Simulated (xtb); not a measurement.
# CH$_{8}$FNSi$_{2}$: geometry relaxation (part 1 of 4)

- system: CH$_{8}$FNSi$_{2}$
- method: GFN2-xTB (xtb 6.7.1)

The geometry comes from this level: GFN2-xTB.

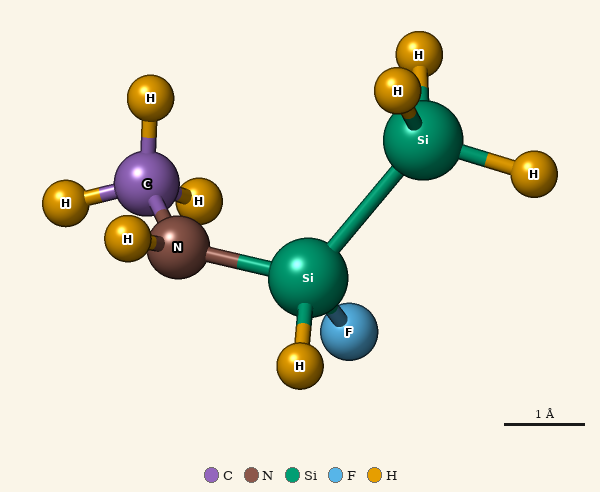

*The starting structure (ball-and-stick view, seen at a tilt).*

Bond lengths as drawn: C–H 1.09 to 1.10 Å, C–N 1.45 Å, F–Si 1.62 Å, H–N 1.01 Å, H–Si 1.46 to 1.47 Å, N–Si 1.72 Å and Si–Si 2.31 Å.

Input (start.xyz):
```
13
start
C     -1.214590    -1.385440     0.751140
N      0.200090    -1.094960     0.814300
Si     1.033880    -0.189370    -0.389550
F      0.693550    -1.000430    -1.748980
Si     0.385510     1.995240    -0.755400
H     -1.488480    -1.551620    -0.288200
H     -1.833780    -0.572820     1.149580
H     -1.432110    -2.294290     1.314990
H      0.520040    -1.012630     1.766580
H      2.439940    -0.485570    -0.134300
H      0.745370     2.845230     0.388340
H      1.015810     2.591810    -1.936980
H     -1.065220     2.154860    -0.931510
```

File input.inp:
```
$chrg 0
$spin 0
$end
```

Hardware: 1 thread of AMD EPYC (Zen 5), 192 GiB of memory available, shared host.

Launched with:
```bash
xtb start.xyz -I input.inp --ohess vtight > out.txt 2> xtb.err
```

Output:
```
* xtb version 6.7.1
   ID    Z sym.   atoms
    1    6 C      1
    2    7 N      2
    3   14 Si     3, 5
    4    9 F      4
    5    1 H      6-13

           -------------------------------------------------
          |                Calculation Setup                |
           -------------------------------------------------

          program call               : xtb start.xyz -I input.inp --ohess vtight
          coordinate file            : start.xyz
          omp threads                :                     1

           -------------------------------------------------
          |                 G F N 2 - x T B                 |
           -------------------------------------------------

      * Hamiltonian:
        H0-scaling (s, p, d)           1.850000    2.230000    2.230000
        zeta-weighting                 0.500000
      * Dispersion:
        s8                             2.700000
        a1                             0.520000
        a2                             5.000000
        s9                             5.000000
      * Repulsion:
        kExp                           1.500000    1.000000
        rExp                           1.000000
      * Coulomb:
        alpha                          2.000000
        third order                    shell-resolved
        anisotropic                    true
        a3                             3.000000
        a5                             4.000000
        cn-shift                       1.200000
        cn-exp                         4.000000
        max-rad                        5.000000

          ...................................................
          :                      SETUP                      :
          :.................................................:
          :  # basis functions                  40          :
          :  # atomic orbitals                  38          :
          :  # shells                           20          :
          :  # electrons                        32          :
          :  max. iterations                   250          :
          :  Hamiltonian                  GFN2-xTB          :
          :  restarted?                      false          :
          :  GBSA solvation                  false          :
          :  PC potential                    false          :
          :  electronic temp.          300.0000000     K    :
          :  accuracy                    1.0000000          :
          :  -> integral cutoff          0.2500000E+02      :
          :  -> integral neglect         0.1000000E-07      :
          :  -> SCF convergence          0.1000000E-05 Eh   :
          :  -> wf. convergence          0.1000000E-03 e    :
          :  Broyden damping             0.4000000          :
          :  net charge                          0          :
          :  unpaired electrons                  0          :
          ...................................................

 iter      E             dE          RMSdq      gap      omega  full diag
   1    -17.4850875 -0.174851E+02  0.514E+00    4.32       0.0  T
   2    -17.5496237 -0.645362E-01  0.285E+00    4.02       1.0  T
   3    -17.5523960 -0.277232E-02  0.157E+00    4.21       1.0  T
   4    -17.5526244 -0.228407E-03  0.920E-01    4.14       1.0  T
   5    -17.5530346 -0.410199E-03  0.430E-01    4.17       1.0  T
   6    -17.5534454 -0.410807E-03  0.202E-01    4.15       1.0  T
   7    -17.5534607 -0.152919E-04  0.992E-02    4.13       1.0  T
   8    -17.5534626 -0.186446E-05  0.251E-02    4.13       1.1  T
   9    -17.5534629 -0.352229E-06  0.974E-03    4.13       2.8  T
  10    -17.5534630 -0.497217E-07  0.509E-03    4.13       5.5  T
  11    -17.5534630 -0.272427E-07  0.809E-04    4.13      34.3  T
  12    -17.5534630 -0.761599E-09  0.685E-04    4.13      40.5  T

   *** convergence criteria satisfied after 12 iterations ***

         #    Occupation            Energy/Eh            Energy/eV
      -------------------------------------------------------------
         1        2.0000           -0.8372936             -22.7839
       ...           ...                  ...                  ...
        10        2.0000           -0.4889887             -13.3061
        11        2.0000           -0.4652375             -12.6598
        12        2.0000           -0.4341851             -11.8148
        13        2.0000           -0.4287987             -11.6682
        14        2.0000           -0.4277270             -11.6390
        15        2.0000           -0.3943626             -10.7312
        16        2.0000           -0.3585767              -9.7574 (HOMO)
        17                         -0.2068693              -5.6292 (LUMO)
        18                         -0.2022194              -5.5027
        19                         -0.1748177              -4.7570
        20                         -0.1524060              -4.1472
        21                         -0.1403900              -3.8202
       ...                                ...                  ...
        38                          0.9323590              25.3708
      -------------------------------------------------------------
                  HL-Gap            0.1517074 Eh            4.1282 eV
             Fermi-level           -0.2827230 Eh           -7.6933 eV

 SCC (total)                   0 d,  0 h,  0 min,  0.006 sec
 SCC setup                      ...        0 min,  0.000 sec (  1.410%)
 Dispersion                     ...        0 min,  0.000 sec (  0.703%)
 classical contributions        ...        0 min,  0.000 sec (  0.290%)
 integral evaluation            ...        0 min,  0.001 sec ( 13.823%)
 iterations                     ...        0 min,  0.003 sec ( 53.906%)
 molecular gradient             ...        0 min,  0.002 sec ( 28.910%)
 printout                       ...        0 min,  0.000 sec (  0.816%)

         :::::::::::::::::::::::::::::::::::::::::::::::::::::
         ::                     SUMMARY                     ::
         :::::::::::::::::::::::::::::::::::::::::::::::::::::
         :: total energy             -17.402492683373 Eh    ::
         :: gradient norm              0.000236774997 Eh/a0 ::
         :: HOMO-LUMO gap              4.128169611466 eV    ::
         ::.................................................::
         :: SCC energy               -17.553444135858 Eh    ::
         :: -> isotropic ES            0.042446776781 Eh    ::
         :: -> anisotropic ES          0.003458243320 Eh    ::
         :: -> anisotropic XC          0.006500822308 Eh    ::
         :: -> dispersion             -0.008197162332 Eh    ::
         :: repulsion energy           0.150951452485 Eh    ::
         :: add. restraining           0.000000000000 Eh    ::
         :: total charge              -0.000000000000 e     ::
         :::::::::::::::::::::::::::::::::::::::::::::::::::::

      -----------------------------------------------------------
     |                   =====================                   |
     |                        A N C O P T                        |
     |                   =====================                   |
     |               Approximate Normal Coordinate               |
     |                Rational Function Optimizer                |
      -----------------------------------------------------------
      -----------------------------------------------------------
     |                   =====================                   |
     |                        A N C O P T                        |
     |                   =====================                   |
     |               Approximate Normal Coordinate               |
     |                Rational Function Optimizer                |
      -----------------------------------------------------------

          ...................................................
          :                      SETUP                      :
          :.................................................:
          :   optimization level         verytight          :
          :   max. optcycles                   260          :
          :   ANC micro-cycles                  20          :
          :   degrees of freedom                33          :
          :.................................................:
          :   RF solver                   davidson          :
          :   write xtbopt.log                true          :
          :   linear?                        false          :
          :   energy convergence         0.1000000E-06 Eh   :
          :   grad. convergence          0.2000000E-03 Eh/α :
          :   maxmium RF displ.          1.0000000          :
          :   Hlow (freq-cutoff)         0.1000000E-01      :
          :   Hmax (freq-cutoff)         5.0000000          :
          :   S6 in model hess.         20.0000000          :
          ...................................................

generating ANC from exact Hessian ...
Using Lindh-Hessian (1995)
 Shifting diagonal of input Hessian by    1.0201235412309616E-002
 Lowest  eigenvalues of input Hessian
    0.010000    0.000000    0.000000    0.000000    0.000000    0.000000
    0.000000    0.010934    0.011764    0.013048    0.014011    0.018708
    0.019952    0.023035    0.028174    0.031784    0.031981    0.040963
 Highest eigenvalues
    0.851127    1.120673    1.136228    1.393618    1.546953    1.638503

........................................................................
.............................. CYCLE    1 ..............................
........................................................................

 iter      E             dE          RMSdq      gap      omega  full diag
   1    -17.5534630 -0.175535E+02  0.140E-04    4.13       0.0  T
   2    -17.5534630 -0.147367E-10  0.494E-05    4.13     560.9  T
   3    -17.5534630 -0.532907E-12  0.710E-05    4.13     390.4  T
     SCC iter.                  ...        0 min,  0.001 sec
     gradient                   ...        0 min,  0.002 sec
 * total energy  :   -17.4024927 Eh     change       -0.1155041E-08 Eh
   gradient norm :     0.0002355 Eh/α   predicted     0.0000000E+00 (-100.00%)
   displ. norm   :     0.0094453 α      lambda       -0.8428088E-06
   maximum displ.:     0.0047373 α      in ANC's #2, #8, #3, ...

........................................................................
.............................. CYCLE    2 ..............................
........................................................................

 iter      E             dE          RMSdq      gap      omega  full diag
   1    -17.5534526 -0.175535E+02  0.955E-03    4.13       0.0  T
   2    -17.5534526 -0.478379E-08  0.631E-03    4.13       4.4  T
   3    -17.5534526 -0.825160E-09  0.937E-04    4.13      29.6  T
   4    -17.5534526 -0.109470E-08  0.612E-04    4.13      45.3  T
     SCC iter.                  ...        0 min,  0.001 sec
     gradient                   ...        0 min,  0.002 sec
 * total energy  :   -17.4024937 Eh     change       -0.1027932E-05 Eh
   gradient norm :     0.0001900 Eh/α   predicted    -0.4227542E-06 ( -58.87%)
   displ. norm   :     0.0548253 α      lambda       -0.3846861E-05
   maximum displ.:     0.0285040 α      in ANC's #2, #8, #5, ...

........................................................................
.............................. CYCLE    3 ..............................
........................................................................

 iter      E             dE          RMSdq      gap      omega  full diag
   1    -17.5535217 -0.175535E+02  0.342E-02    4.13       0.0  T
   2    -17.5535218 -0.755980E-07  0.243E-02    4.13       1.1  T
   3    -17.5535218 -0.203783E-07  0.359E-03    4.13       7.7  T
   4    -17.5535218 -0.952611E-08  0.203E-03    4.13      13.6  T
   5    -17.5535218 -0.293936E-08  0.721E-04    4.13      38.5  T
   6    -17.5535218 -0.966942E-09  0.423E-04    4.13      65.6  T
     SCC iter.                  ...        0 min,  0.001 sec
     gradient                   ...        0 min,  0.002 sec
 * total energy  :   -17.4024975 Eh     change       -0.3778726E-05 Eh
   gradient norm :     0.0006050 Eh/α   predicted    -0.1927227E-05 ( -49.00%)
   displ. norm   :     0.0662065 α      lambda       -0.3323561E-05
   maximum displ.:     0.0358827 α      in ANC's #2, #8, #5, ...

........................................................................
.............................. CYCLE    4 ..............................
........................................................................

 iter      E             dE          RMSdq      gap      omega  full diag
   1    -17.5534195 -0.175534E+02  0.376E-02    4.13       0.0  T
   2    -17.5534196 -0.961800E-07  0.262E-02    4.13       1.1  T
   3    -17.5534196 -0.225399E-07  0.509E-03    4.13       5.4  T
   4    -17.5534196  0.176351E-08  0.220E-03    4.13      12.6  T
   5    -17.5534196 -0.230666E-07  0.990E-04    4.13      28.0  T
   6    -17.5534196 -0.112087E-08  0.273E-04    4.13     101.4  T
     SCC iter.                  ...        0 min,  0.001 sec
     gradient                   ...        0 min,  0.002 sec
 * total energy  :   -17.4025002 Eh     change       -0.2734734E-05 Eh
   gradient norm :     0.0007227 Eh/α   predicted    -0.1663639E-05 ( -39.17%)
   displ. norm   :     0.0401515 α      lambda       -0.1921839E-05
   maximum displ.:     0.0239201 α      in ANC's #2, #3, #1, ...

........................................................................
.............................. CYCLE    5 ..............................
........................................................................

 iter      E             dE          RMSdq      gap      omega  full diag
   1    -17.5535220 -0.175535E+02  0.240E-02    4.14       0.0  T
   2    -17.5535220 -0.736862E-07  0.173E-02    4.13       1.6  T
   3    -17.5535220 -0.906048E-08  0.335E-03    4.14       8.3  T
   4    -17.5535221 -0.101051E-07  0.183E-03    4.13      15.1  T
   5    -17.5535221 -0.146314E-08  0.582E-04    4.13      47.6  T
   6    -17.5535221 -0.101452E-08  0.338E-04    4.13      81.9  T
     SCC iter.                  ...        0 min,  0.001 sec
     gradient                   ...        0 min,  0.002 sec
 * total energy  :   -17.4025020 Eh     change       -0.1791255E-05 Eh
   gradient norm :     0.0003263 Eh/α   predicted    -0.9620371E-06 ( -46.29%)
   displ. norm   :     0.0291502 α      lambda       -0.1519016E-05
   maximum displ.:     0.0193243 α      in ANC's #2, #5, #1, ...

........................................................................
.............................. CYCLE    6 ..............................
........................................................................

 iter      E             dE          RMSdq      gap      omega  full diag
   1    -17.5535835 -0.175536E+02  0.176E-02    4.14       0.0  T
   2    -17.5535835 -0.477113E-07  0.118E-02    4.14       2.4  T
   3    -17.5535835 -0.704200E-08  0.283E-03    4.14       9.8  T
   4    -17.5535835 -0.191918E-08  0.117E-03    4.14      23.7  T
   5    -17.5535835 -0.240643E-08  0.725E-04    4.14      38.2  T
   6    -17.5535835 -0.936335E-09  0.206E-04    4.14     134.5  T
     SCC iter.                  ...        0 min,  0.001 sec
     gradient                   ...        0 min,  0.002 sec
 * total energy  :   -17.4025034 Eh     change       -0.1427916E-05 Eh
   gradient norm :     0.0004001 Eh/α   predicted    -0.7591747E-06 ( -46.83%)
   displ. norm   :     0.0224634 α      lambda       -0.1034643E-05
   maximum displ.:     0.0158672 α      in ANC's #2, #1, #3, ...

........................................................................
.............................. CYCLE    7 ..............................
........................................................................
```

Cost: the xtb run behind this (13 atoms in its input) took 0.4 s of wall time on one thread of AMD EPYC 9R45 (Zen 5). The machine was shared, so the time is rough.
